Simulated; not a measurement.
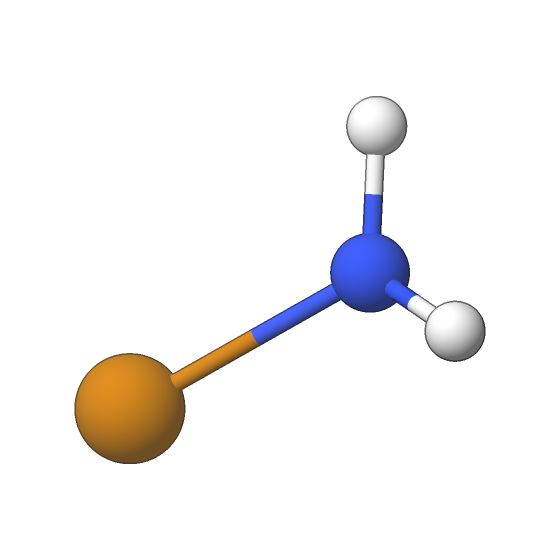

A ball-and-stick model of a molecule. Every bond is drawn as one stick, whatever its order. Colours: nitrogen blue, tellurium orange, hydrogen white.

Charge 0, doublet. The computed structure is the end point of a PBE0-D4/def2-TZVP optimisation. No frequency run is at hand to confirm it as a minimum.

Question: Count the atoms of each element.

Answer: H2NTe, 4 atoms: 2 hydrogen, 1 nitrogen and 1 tellurium.

Question: What is its SMILES?

Answer: N[Te]

Question: Count the bonded pairs by element.

Answer: 2 N–H, 1 N–Te.

More results for the same structure follow; atom numbers are the same in all pictures, views and colours differ.

**Dipole moment**

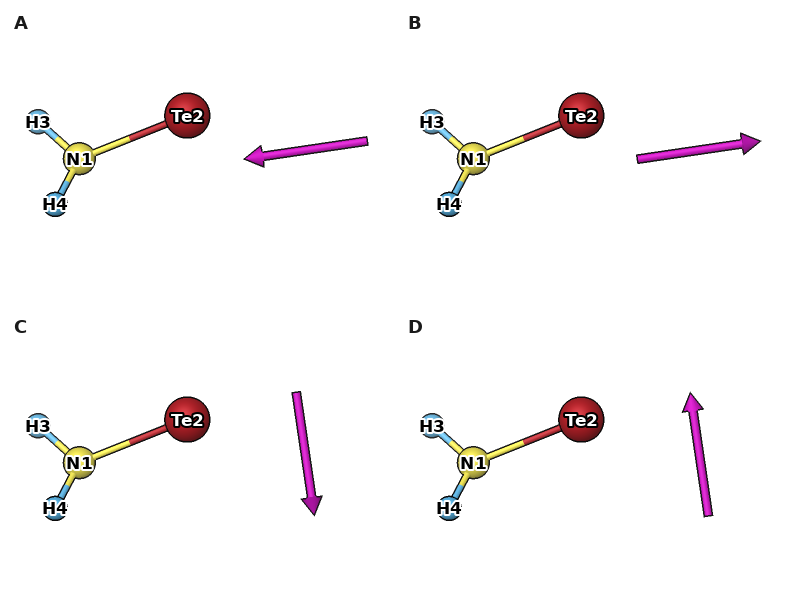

The same molecule four times, each with an arrow. No frequency run is at hand to confirm it as a minimum. Properties computed with UKS PBE0-D4/def2-TZVP, core potentials on Te.

Question: Which arrow points along the dipole moment, from the negative to the positive end?

Answer: A. The dipole moment is 1.66 D; it points from the side of Te2 to the side of H3, H4 (the outermost atoms at the two ends).

**Charges**

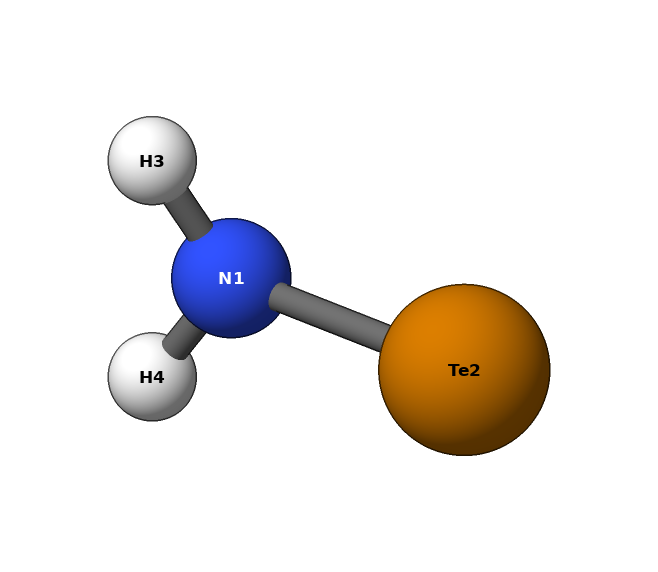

The questions are on Mulliken charges. No frequency run is at hand to confirm it as a minimum. Level of theory: UKS PBE0-D4/def2-TZVP, core potentials on Te.

Give the Mulliken charges atom by atom.

| atom | value (e) |
| --- | --- |
| N1 | −0.63 |
| Te2 | 0.11 |
| H3 | 0.26 |
| H4 | 0.26 |

**Electronic properties**

No frequency run is at hand to confirm it as a minimum. Method: UHF-CCSD(T), frozen core/def2-TZVPP, core potentials on Te.

Question: Estimate the T1 diagnostic.

Answer: 0.017.

Question: Give the ⟨S²⟩ of the determinant at this level.

Answer: 0.766.

Mulliken values depend strongly on the basis set and can even reverse the polarity of a bond.

Wall time of the runs with 4 atoms in the input: PBE0-D4/def2-TZVP relaxation, 23 s; CCSD(T)/def2-TZVPP, 25 s. They ran on 2 threads of Intel Xeon Platinum 8259CL. Launch command: `dft run in.yaml --threads 2 --pin off --events-out ev --progress --plain --max-ram 4352MiB`. Each time covers all that its run computed. The hosts were shared, and the program was a development build.
